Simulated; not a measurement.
# Ba: a trial structure relaxed, part 3 of 3

Where does Ba go from the start given, graphite type (P6_3/mmc, No. 194)?

DFT r2SCAN, scalar-relativistic, plane waves, PAW.

## 4. A loose first relaxation

The input, input.yaml:

```yaml
crystal:
  lattice:
    - [6.5008085547, 0.0, 0.0]
    - [-3.2504042773, 5.6298653535, 0.0]
    - [0.0, 0.0, 6.7413401814]
  atoms:
    - { symbol: Ba, position: [0.0, 0.0, 0.25] }
    - { symbol: Ba, position: [0.0, 0.0, 0.75] }
    - { symbol: Ba, position: [0.3333333333, 0.6666666667, 0.75] }
    - { symbol: Ba, position: [0.6666666667, 0.3333333333, 0.25] }
basis:
  ecutwfc: 500
kpoints:
  mp_grid: { grid: [3, 3, 4] }
hamiltonian:
  xc: r2scan
scf:
  occupations: { method: gaussian, width: 0.1 }
  lower_state_search: "off"
output:
  forces: true
  stress: true
  eigenvalues: true
relax:
  adjacent_minimum: "off"
  f_tol: 0.04
  max_steps: 70
  cell: { stress_tol: 0.4 }
```

The log of the run, cut to the lines that bear on the results:

```text
Warning: RAYON_NUM_THREADS=1 ignored (pool sized by the plan → 1); use --threads N
[...]
Pseudopotentials: kind: paw
Pseudopotential: Ba, paw, valence charge 10, recommended cutoff 500 eV (meta_gga), Ba.paw
Functional definition: r2SCAN
[...]
Crystal: 4 atoms, lattice volume = 246.724 Å³
Basis set: ecut = 500 eV, 6199 PW (Γ), exchange–correlation on 192×192×200 points (64 copies of the dense FFT grid, shifted against one another)
[...]
    - [6.518385447334507, -2.894564581782774e-11, -3.3269995017774184e-35]
    - [-3.2591927236421854, 5.645087389064948, 4.544765837780535e-35]
    - [-1.0350298075706391e-34, 3.4500993585687974e-35, 6.685192193547924]
  atoms:
    - { symbol: Ba, position: [8.800863931241121e-35, 8.837367699950012e-35, 0.25] }
    - { symbol: Ba, position: [-8.145462476532381e-35, -8.267214945114076e-35, 0.75] }
    - { symbol: Ba, position: [0.33333333333333326, 0.6666666666666666, 0.75] }
    - { symbol: Ba, position: [0.6666666666666667, 0.33333333333333326, 0.25] }
```

It took 38 s on 1 thread of an Arm CPU, shared host; peak memory 0.96 GiB.

Relaxation path:

| step | energy from step 1 (eV/cell) | largest force component (eV/Å) | pressure (GPa) | volume (Å³) |
| --- | --- | --- | --- | --- |
| 1 | 0.0000 | 0.0000 | 0.02 | 246.72 |
| 2 | -0.0063 | 0.0000 | 0.06 | 245.99 |
| 3 | -0.0063 | 0.0000 | 0.06 | 245.99 |

Step 1 is the start. Step 3 repeats the geometry before it on a plane-wave basis chosen anew for that cell, so its energy need not be comparable with the rows above.

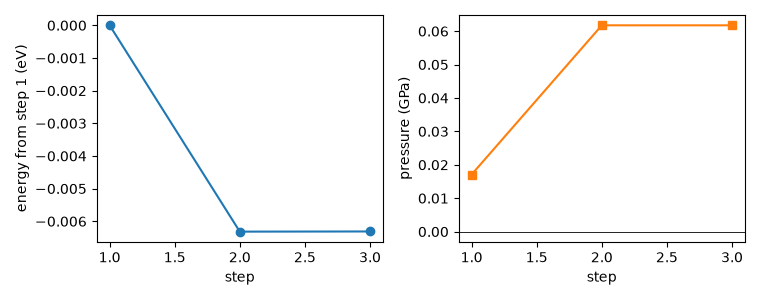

Energy and pressure along the relaxation.

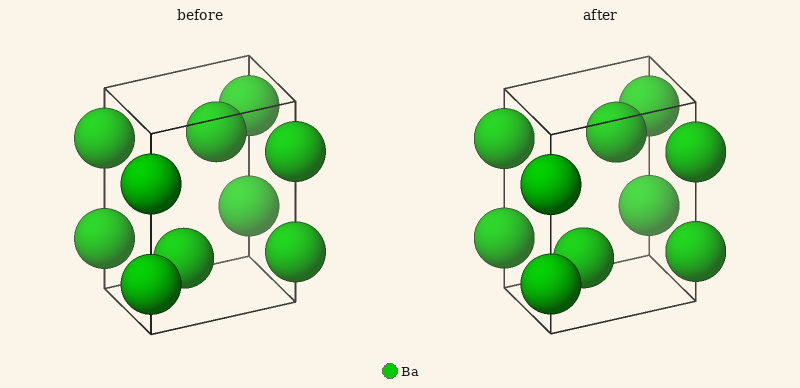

The structure before (left) and after (right) the relaxation, drawn at the same scale.

|  | before | after | change |
| --- | --- | --- | --- |
| a (Å) | 6.501 | 6.518 | +0.3 % |
| b (Å) | 6.501 | 6.518 | +0.3 % |
| c (Å) | 6.741 | 6.685 | -0.8 % |
| volume (Å³/atom) | 61.68 | 61.50 | -0.3 % |
| shortest distance (Å) | 3.371 | 3.343 | -0.8 % |
| space group (0.01 Å) | P6_3/mmc | P6_3/mmc | same |

Forces and stress were held to the start's 24 operations: a distortion of lower symmetry was not tested.

## 5. The relaxation

The input, input.yaml:

```yaml
crystal:
  lattice:
    - [6.5183854473, 0.0, 0.0]
    - [-3.2591927237, 5.6450873891, 0.0]
    - [0.0, 0.0, 6.6851921935]
  atoms:
    - { symbol: Ba, position: [0.0, 0.0, 0.25] }
    - { symbol: Ba, position: [0.0, 0.0, 0.75] }
    - { symbol: Ba, position: [0.3333333333, 0.6666666667, 0.75] }
    - { symbol: Ba, position: [0.6666666667, 0.3333333333, 0.25] }
basis:
  ecutwfc: 500
kpoints:
  mp_grid: { grid: [9, 9, 8] }
hamiltonian:
  xc: r2scan
scf:
  occupations: { method: gaussian, width: 0.1 }
output:
  forces: true
  stress: true
  eigenvalues: true
relax:
  adjacent_minimum: "off"
  f_tol: 0.01
  max_steps: 80
  cell: { stress_tol: 0.05 }
```

The log of the run:

```text
Warning: RAYON_NUM_THREADS=1 ignored (pool sized by the plan → 1); use --threads N
Engine: dft, aarch64-unknown-linux-gnu
Pseudopotentials: kind: paw
Pseudopotential: Ba, paw, valence charge 10, recommended cutoff 500 eV (meta_gga), Ba.paw
Functional definition: r2SCAN
  parameter k0 = 0.174
  parameter k1 = 0.065
  parameter a1 = 4.9479
  exchange = r2scan_x(k0 = k0, k1 = k1, a1 = a1)
  correlation = r2scan_c
Crystal: 4 atoms, lattice volume = 245.994 Å³
Basis set: ecut = 500 eV, 6211 PW (Γ), exchange–correlation on 192×192×200 points (64 copies of the dense FFT grid, shifted against one another)
Bands: 24, of which v1, the nominal top of the filled ones, is band 20 counted from 1 (19 counted from 0)
Symmetry: 24 space group operations
Space group: P63/mmc (ITA 194), of the structure as read, at distance tolerance 6.3e-5 Å
k-points: 60 of 648
Non-local potential: Ba, projectors of the file, l = 0: 3, l = 1: 2, l = 2: 2, l = 3: 2
PAW form: soft (Blöchl's): semilocal exchange-correlation on the pseudo side does not see the compensation charge
PAW frozen core: Ba, regenerated for the run's functional (the file was generated under x = pbe(κ = 0.804, μ = 0.2195149727645171), c = pbe(β = 0.06672455060314922))
PAW one-centre angular grid: Ba, 302 points (default); XC on 160 Gauss nodes
Initial density: superposition of atomic densities (neutral atoms: chi_scale 0, normalization atom), corrected by the library's trained network
Initial wavefunctions: pseudopotential atomic-orbital guess
Functional: x = r2scan, c = r2scan; τ floored in thin density (d = 2e-4 eV/Å³)
SCF iter   1: F=—  HF=-23855.679847 eV  |F-HF|=—  |Δ(HF+E_count)|=         —  Δρ=4.29e-3  dr2=7.78e-2  dr2_τ=9.63e-3  ethr=1.77e-3  ⟨swp⟩=9.7  Hψ=9055  notcnv=0
preconditioner: auto → Kerker (q_TF=auto, 2.016 Å⁻¹)  [metal: Δε(μ)=0.030 eV  Ē_g=1.287 eV  σ=0.100 eV  W_gap=0.16  n_scr=28 (ndim 8)  ℏωp=6.7 eV  f_vac=0.000  D(μ)=5.44/eV (n_scr^D=28)]
SCF iter   2: F=—  HF=-23855.909463 eV  |F-HF|=—  |Δ(HF+E_count)|=   2.30e-1  Δρ=2.60e-3  dr2=3.07e-2  dr2_τ=7.66e-4  ethr=1.95e-4  ⟨swp⟩=2.1  Hψ=3125  notcnv=0
SCF iter   3: F=—  HF=-23855.908055 eV  |F-HF|=—  |Δ(HF+E_count)|=   1.41e-3  Δρ=5.91e-4  dr2=2.01e-3  dr2_τ=5.16e-5  ethr=7.67e-5  ⟨swp⟩=2.2  Hψ=2537  notcnv=0
SCF iter   4: F=—  HF=-23855.909396 eV  |F-HF|=—  |Δ(HF+E_count)|=   1.34e-3  Δρ=2.32e-4  dr2=2.68e-4  dr2_τ=2.53e-6  ethr=5.04e-6  ⟨swp⟩=2.0  Hψ=2400  notcnv=0
SCF iter   5: F=—  HF=-23855.909476 eV  |F-HF|=—  |Δ(HF+E_count)|=   7.98e-5  Δρ=5.67e-5  dr2=1.55e-5  dr2_τ=1.77e-7  ethr=6.69e-7  ⟨swp⟩=2.0  Hψ=2368  notcnv=0
SCF iter   6: F=—  HF=-23855.909491 eV  |F-HF|=—  |Δ(HF+E_count)|=   1.46e-5  Δρ=2.06e-5  dr2=2.22e-6  dr2_τ=3.71e-8  ethr=3.86e-8  ⟨swp⟩=2.7  Hψ=2633  notcnv=0
SCF iter   7: F=—  HF=-23855.909492 eV  |F-HF|=—  |Δ(HF+E_count)|=   1.66e-6  Δρ=6.02e-6  dr2=2.18e-7  dr2_τ=3.08e-9  ethr=5.54e-9  ⟨swp⟩=2.2  Hψ=2400  notcnv=0
SCF iter   8: F=-23855.909493 eV  HF=-23855.909493 eV  |F-HF|=9.73e-9  |Δ(HF+E_count)|=   1.06e-7  Δρ=2.05e-6  dr2=2.80e-8  dr2_τ=2.68e-10  ethr=2.50e-10  ⟨swp⟩=8.1  Hψ=7595  notcnv=0
SCF 1 converged in 8 iterations: F = -23855.909493 eV  dr2 = 2.80e-8
relax step   1: F+E_penalty+E_count = -23855.90949253 eV  Δ(F+E_penalty+E_count) = +0.000e0 eV  max|allowed force component| = 2.082e-17 eV/Å  Δτ_max = 0.0000 Å  P = +0.099 GPa  Ω = 245.994 Å³  (8 SCF iters, dr2 threshold 1.00e-7 eV, accepted)
Crystal: 4 atoms, lattice volume = 246.705 Å³
Initial density: handed on by an earlier stage of this run
Initial wavefunctions: those handed on with the density
iter 1 solved again at ethr=6.56e-8 eV; its pass at ethr=3.10e-3 eV (dr2=2.62e-5 eV) is discarded
SCF iter   1: F=—  HF=-23855.909865 eV  |F-HF|=—  |Δ(HF+E_count)|=         —  Δρ=1.14e-4  dr2=5.82e-5  dr2_τ=5.24e-5  ethr=6.56e-8  ⟨swp⟩=3.1  Hψ=9727  notcnv=0
eigensolver tolerance schedule calibrated: the retry pair's looser diagonalisation under-reported the residual by θ = 0.55 (0.12/decade); ethr = c·dr2/N_el runs at the constant in force after the calibration composes with the one it found (an armed cap, an earlier calibration), c = 7.2e-2
preconditioner: auto → Kerker (q_TF=auto, 2.015 Å⁻¹)  [metal: Δε(μ)=0.001 eV  Ē_g=1.270 eV  σ=0.100 eV  W_gap=0.00  n_scr=28 (ndim 8)  ℏωp=6.7 eV  f_vac=0.000  D(μ)=5.58/eV (n_scr^D=28)]
SCF iter   2: F=—  HF=-23855.910436 eV  |F-HF|=—  |Δ(HF+E_count)|=   5.71e-4  Δρ=4.97e-5  dr2=1.38e-5  dr2_τ=2.73e-7  ethr=6.56e-8  ⟨swp⟩=2.0  Hψ=2672  notcnv=0
SCF iter   3: F=—  HF=-23855.910435 eV  |F-HF|=—  |Δ(HF+E_count)|=   4.86e-7  Δρ=1.59e-5  dr2=1.26e-6  dr2_τ=2.05e-8  ethr=2.50e-8  ⟨swp⟩=2.4  Hψ=2477  notcnv=0
SCF iter   4: F=—  HF=-23855.910436 eV  |F-HF|=—  |Δ(HF+E_count)|=   8.23e-7  Δρ=5.66e-6  dr2=8.60e-8  dr2_τ=1.99e-9  ethr=2.28e-9  ⟨swp⟩=2.1  Hψ=2447  notcnv=0
SCF iter   5: F=-23855.910436 eV  HF=-23855.910436 eV  |F-HF|=5.57e-9  |Δ(HF+E_count)|=   1.58e-7  Δρ=1.27e-6  dr2=1.02e-8  dr2_τ=1.00e-10  ethr=1.33e-10  ⟨swp⟩=7.2  Hψ=6901  notcnv=0
SCF 2 converged in 5 iterations: F = -23855.910436 eV  dr2 = 1.02e-8
relax step   2: F+E_penalty+E_count = -23855.91043644 eV  Δ(F+E_penalty+E_count) = -9.439e-4 eV  max|allowed force component| = 5.204e-17 eV/Å  Δτ_max = 0.0000 Å  P = +0.090 GPa  Ω = 246.705 Å³  energy of the carried Pulay correction = -3.788e-6 eV  (5 SCF iters, dr2 threshold 7.32e-8 eV, accepted)
Crystal: 4 atoms, lattice volume = 251.898 Å³
Basis set: ecut = 500 eV, 6301 PW (Γ), exchange–correlation on 192×192×200 points (64 copies of the dense FFT grid, shifted against one another)
iter 1 solved again at ethr=3.35e-6 eV; its pass at ethr=3.10e-3 eV (dr2=1.34e-3 eV) is discarded
SCF iter   1: F=—  HF=-23855.888808 eV  |F-HF|=—  |Δ(HF+E_count)|=         —  Δρ=6.79e-4  dr2=1.37e-3  dr2_τ=2.11e-3  ethr=3.35e-6  ⟨swp⟩=3.0  Hψ=10041  notcnv=0
preconditioner: auto → Kerker (q_TF=auto, 2.008 Å⁻¹)  [metal: Δε(μ)=0.015 eV  Ē_g=1.253 eV  σ=0.100 eV  W_gap=0.08  n_scr=28 (ndim 8)  ℏωp=6.6 eV  f_vac=0.000  D(μ)=5.84/eV (n_scr^D=28)]
SCF iter   2: F=—  HF=-23855.913002 eV  |F-HF|=—  |Δ(HF+E_count)|=   2.42e-2  Δρ=2.67e-4  dr2=2.58e-4  dr2_τ=9.70e-6  ethr=3.35e-6  ⟨swp⟩=2.0  Hψ=2730  notcnv=0
SCF iter   3: F=—  HF=-23855.913025 eV  |F-HF|=—  |Δ(HF+E_count)|=   2.29e-5  Δρ=1.00e-4  dr2=3.50e-5  dr2_τ=7.35e-7  ethr=6.45e-7  ⟨swp⟩=2.7  Hψ=2281  notcnv=0
SCF iter   4: F=—  HF=-23855.913056 eV  |F-HF|=—  |Δ(HF+E_count)|=   3.09e-5  Δρ=3.39e-5  dr2=4.81e-6  dr2_τ=7.45e-8  ethr=8.75e-8  ⟨swp⟩=2.4  Hψ=2579  notcnv=0
SCF iter   5: F=—  HF=-23855.913062 eV  |F-HF|=—  |Δ(HF+E_count)|=   6.23e-6  Δρ=7.52e-6  dr2=4.46e-7  dr2_τ=4.06e-9  ethr=1.20e-8  ⟨swp⟩=2.1  Hψ=2443  notcnv=0
SCF iter   6: F=—  HF=-23855.913063 eV  |F-HF|=—  |Δ(HF+E_count)|=   3.89e-7  Δρ=2.91e-6  dr2=7.41e-8  dr2_τ=3.77e-10  ethr=1.12e-9  ⟨swp⟩=2.2  Hψ=2399  notcnv=0
SCF iter   7: F=-23855.913063 eV  HF=-23855.913063 eV  |F-HF|=3.53e-9  |Δ(HF+E_count)|=   2.46e-9  Δρ=9.70e-7  dr2=5.44e-9  dr2_τ=3.78e-11  ethr=1.36e-10  ⟨swp⟩=6.7  Hψ=6646  notcnv=0
SCF 3 converged in 7 iterations: F = -23855.913063 eV  dr2 = 5.44e-9
relax step   3: F+E_penalty+E_count = -23855.91306286 eV  Δ(F+E_penalty+E_count) = -2.626e-3 eV  max|allowed force component| = 4.048e-17 eV/Å  Δτ_max = 0.0000 Å  P = +0.004 GPa  Ω = 251.898 Å³  energy of the carried Pulay correction = -3.329e-5 eV  (7 SCF iters, dr2 threshold 5.45e-8 eV, accepted)
Basis set: ecut = 500 eV, 6301 PW (Γ), exchange–correlation on 200×200×200 points (64 copies of the dense FFT grid, shifted against one another)
Initial wavefunctions: pseudopotential atomic-orbital guess (no wavefunctions were taken with the density)
iter 1 solved again at ethr=3.66e-7 eV; its pass at ethr=3.10e-3 eV (dr2=1.46e-4 eV) is discarded
SCF iter   1: F=—  HF=-23855.913203 eV  |F-HF|=—  |Δ(HF+E_count)|=         —  Δρ=3.29e-6  dr2=6.59e-9  dr2_τ=7.38e-9  ethr=3.66e-7  ⟨swp⟩=4.1  Hψ=13228  notcnv=0
eigensolver tolerance schedule: the retry pair's looser diagonalisation over-reported the residual by 22237.34 of it (diagonalisation noise at an unbounded share of the residual, at the tolerance the schedule requests for it); recorded, not acted on — ethr = c·dr2/N_el stays at c = 1.0e-1
preconditioner: auto → Kerker (q_TF=auto, 2.008 Å⁻¹)  [metal: Δε(μ)=0.016 eV  Ē_g=1.257 eV  σ=0.100 eV  W_gap=0.09  n_scr=28 (ndim 8)  ℏωp=6.6 eV  f_vac=0.000  D(μ)=5.81/eV (n_scr^D=28)]
SCF iter   2: F=—  HF=-23855.913098 eV  |F-HF|=—  |Δ(HF+E_count)|=   1.05e-4  Δρ=1.96e-6  dr2=4.71e-9  dr2_τ=2.07e-9  ethr=1.65e-11  ⟨swp⟩=4.1  Hψ=3891  notcnv=0
SCF iter   3: F=—  HF=-23855.913098 eV  |F-HF|=—  |Δ(HF+E_count)|=   5.42e-8  Δρ=7.73e-7  dr2=2.09e-9  dr2_τ=1.61e-10  ethr=1.18e-11  ⟨swp⟩=2.5  Hψ=2488  notcnv=0
SCF iter   4: F=—  HF=-23855.913098 eV  |F-HF|=—  |Δ(HF+E_count)|=   5.64e-9  Δρ=3.39e-7  dr2=5.40e-10  dr2_τ=4.08e-11  ethr=5.22e-12  ⟨swp⟩=2.0  Hψ=2404  notcnv=0
SCF iter   5: F=—  HF=-23855.913098 eV  |F-HF|=—  |Δ(HF+E_count)|=  7.89e-10  Δρ=1.38e-7  dr2=1.69e-10  dr2_τ=5.06e-12  ethr=1.35e-12  ⟨swp⟩=2.2  Hψ=2181  notcnv=0
SCF iter   6: F=—  HF=-23855.913098 eV  |F-HF|=—  |Δ(HF+E_count)|=  2.55e-11  Δρ=8.31e-8  dr2=6.57e-11  dr2_τ=2.45e-12  ethr=1.00e-12  ⟨swp⟩=1.0  Hψ=1440  notcnv=0
SCF iter   7: F=-23855.913098 eV  HF=-23855.913098 eV  |F-HF|=3.64e-12  |Δ(HF+E_count)|=  3.64e-12  Δρ=4.33e-8  dr2=1.41e-11  dr2_τ=7.52e-13  ethr=1.00e-12  ⟨swp⟩=5.1  Hψ=4692  notcnv=0
SCF 4 converged in 7 iterations: F = -23855.913098 eV  dr2 = 1.41e-11
relax step   4: F+E_penalty+E_count = -23855.91309849 eV  Δ(F+E_penalty+E_count) = -3.563e-5 eV  max|allowed force component| = 4.799e-17 eV/Å  Δτ_max = 0.0000 Å  P = +0.004 GPa  Ω = 251.898 Å³  stress off target by 6.44e-3 GPa  SCF on the basis re-selected at this cell (its energy is not comparable with the rows above)  (7 SCF iters)
basis re-selected at this cell: Δ(F+E_penalty+E_count) = -3.563e-5 eV, ΔP = +0.000 GPa vs the last step (what re-selecting the basis moved, of the pressure what is left beyond the Pulay correction that the steps carried, after the strain that the cell walked since its last selection, with what the two solves' SCF thresholds leave and, on support functions, any second-order correction that the steps lacked; it is no measure of the basis error at this ecutwfc). The dense FFT grid was sized anew with the basis: this SCF ran on 50×50×50 points, the steps before it on 48×48×50, so part of this shift can come from that change (see relax.cell in the input reference). This SCF's stress stands 6.44e-3 GPa from its target on what of the cell is left free (relax.cell.stress_tol is 5.00e-2 GPa) and its largest allowed force component is 4.80e-17 eV/Å (relax.f_tol is 1.00e-2 eV/Å): within both
SCF converged after 7 iterations
Free energy (F): -23855.913098 eV
Harris-Foulkes:  -23855.913098 eV  (|F-HF|=3.64e-12)
Internal energy: -23855.884052 eV  (E = F + TS)
E sigma→0 (E₀):  -23855.898575 eV
Entropy (-TS):   -0.029046 eV (-7.262 meV/atom)
Fermi energy:    5.667355 eV
--- Per-component energies (eV) ---
  E_band       = -371.018777
  E_kinetic    = 669.866743
  E_local      = -1674.494932  (includes V_loc(G=0)·N_el)
  E_nonlocal   = 224.124855
  E_hartree    = 551.945368
  E_xc         = -621.885140
  E_vxc        = -582.044253  (∫ρ·V_xc dr)
  E_paw        = -21006.660132  (= ΣΔE_a)
  E_vpaw       = -141.455660  (= ΣTr[D̂ρ^β])
  E_aug_tail   = -0.000003  (compensation charges beyond the density's cutoff)
  E_vtau       = 29.093650  (kinetic-family band-sum trace: ∫τ·v_τ [+ j·A + Jᵃ·Aᵃ] dr)
  E_ewald      = -1999.062474
  E_core_change = 0.281664  (= ΣΔE_core)
  E_smearing   = -0.029046  (= −TS)
  E_closure    = 0.000000  (closes the sum)
  Σ components = -23855.913098   (vs F -23855.913098, Δ=0.00e0)
--- Forces (eV/Å), atoms counted from 1 ---
  atom   1  Ba    -0.00000000     0.00000000    -0.00000000
  atom   2  Ba     0.00000000    -0.00000000     0.00000000
  atom   3  Ba    -0.00000000     0.00000000    -0.00000000
  atom   4  Ba     0.00000000    -0.00000000     0.00000000
  max |Σ_I F_I| component: 1.16e-17 eV/Å
--- Stress (GPa, compression-positive) ---
        0.002988       0.000000       0.000000
        0.000000       0.002988      -0.000000
        0.000000      -0.000000       0.006438
  P = ⅓ Tr σ = 0.0041 GPa (0.041 kbar)
--- Band table (eV; the first three rows and the last of 60) ---
  k-point 0: bands = ["-24.4521", "-24.4294", "-24.1955", "-23.8472", "-10.2032", "-9.4972", "-9.4972", "-9.4030", "-9.4030", "-9.0989", "-9.0321", "-8.8297", "-8.8297", "-8.5894", "-8.5894", "-7.7431", "3.2269", "5.3554", "5.3554", "5.6513", "6.1865", "6.4512", "6.4512", "7.0061"]
  k-point 1: bands = ["-24.4506", "-24.4299", "-24.1837", "-23.8617", "-10.1252", "-9.4916", "-9.4916", "-9.4048", "-9.4048", "-9.0957", "-9.0363", "-8.8235", "-8.8235", "-8.6013", "-8.6013", "-7.8570", "3.3110", "5.4170", "5.4170", "5.5600", "6.3891", "6.4855", "6.4855", "6.7068"]
  k-point 2: bands = ["-24.4468", "-24.4316", "-24.1493", "-23.9024", "-9.8995", "-9.4765", "-9.4765", "-9.4105", "-9.4105", "-9.0857", "-9.0490", "-8.8044", "-8.8044", "-8.6342", "-8.6342", "-8.1674", "3.5484", "5.2703", "5.5783", "5.5783", "6.4212", "6.4212", "6.6085", "6.6085"]
  k-point 59: bands = ["-24.4267", "-24.4267", "-24.0427", "-24.0427", "-9.5145", "-9.5145", "-9.2737", "-9.2737", "-9.0822", "-9.0822", "-9.0683", "-9.0683", "-8.9075", "-8.9075", "-8.6462", "-8.6462", "5.2653", "5.2653", "5.3796", "5.3796", "5.8985", "5.8985", "6.7647", "6.7647"]
--- Relaxed structure (3 steps of the walk, 3 accepted, 1 SCFs on fresh bases) ---
  F+E_penalty+E_count = -23855.91309849 eV   max|allowed force component| = 4.799e-17 eV/Å   (the final SCF, on the basis selected at the relaxed cell)
  cell:  # Å, volume = 251.8975 Å³
    - [6.604653539375773, 2.924952389164588e-11, 1.1019663797514067e-33]
    - [-3.3023267697132175, 5.719797748279602, 4.322668066415532e-34]
    - [1.1301659128457309e-33, 1.1644133647501469e-33, 6.667963732435529]
  atoms:
    - { symbol: Ba, position: [-4.8768970916729646e-34, -9.950768312312699e-34, 0.25000000000000006] }
    - { symbol: Ba, position: [2.539597072563474e-34, 9.609599113044502e-34, 0.7500000000000001] }
    - { symbol: Ba, position: [0.33333333333333326, 0.6666666666666667, 0.7500000000000001] }
    - { symbol: Ba, position: [0.6666666666666667, 0.33333333333333337, 0.25000000000000006] }
```

Run time: 4 min. Hardware: 1 thread of an Arm CPU, shared host; peak memory 1.2 GiB.

The steps of the relaxation:

```
step  energy from step 1 (eV/cell)  largest force component (eV/Å)  pressure (GPa)  volume (Å³)
   1                        0.0000                          0.0000            0.10       245.99
   2                       -0.0009                          0.0000            0.09       246.70
   3                       -0.0036                          0.0000            0.00       251.90
   4                       -0.0036                          0.0000            0.00       251.90
```

Step 1 is the start. Step 4 repeats the geometry before it on a plane-wave basis chosen anew for that cell, so its energy need not be comparable with the rows above.

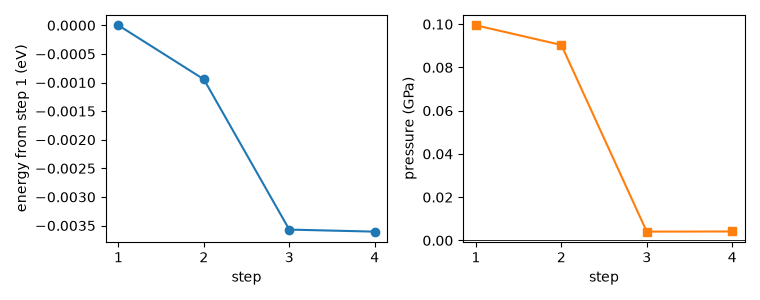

Energy and pressure along the relaxation.

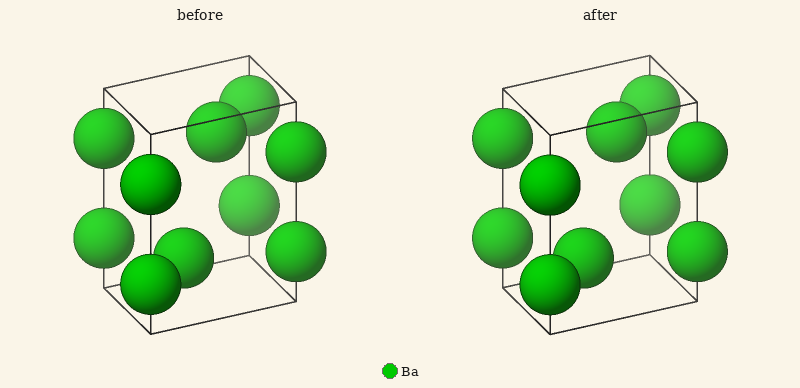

The structure before (left) and after (right) the relaxation, drawn at the same scale.

|  | before | after | change |
| --- | --- | --- | --- |
| a (Å) | 6.518 | 6.605 | +1.3 % |
| b (Å) | 6.518 | 6.605 | +1.3 % |
| c (Å) | 6.685 | 6.668 | -0.3 % |
| volume (Å³/atom) | 61.50 | 62.97 | +2.4 % |
| shortest distance (Å) | 3.343 | 3.334 | -0.3 % |
| space group (0.01 Å) | P6_3/mmc | P6_3/mmc | same |

The run keeps the 24 symmetry operations of the start, so it could not have lowered the symmetry.

## 6. Results

What follows sums up all 3 parts. Changes of volume or cell count from the first structure of part 1.

```
       quantity                                                                       value
           cell  a = 6.605 Å, b = 6.605 Å, c = 6.668 Å, α = 90.00°, β = 90.00°, γ = 120.00°
    space group                                                          P6_3/mmc (No. 194)
         volume                                                               62.97 Å³/atom
gap on the mesh                                                                none (metal)
```

In words: The space group stayed P6_3/mmc, and from the first guess the volume went from 70.07 to 62.97 Å³/atom.
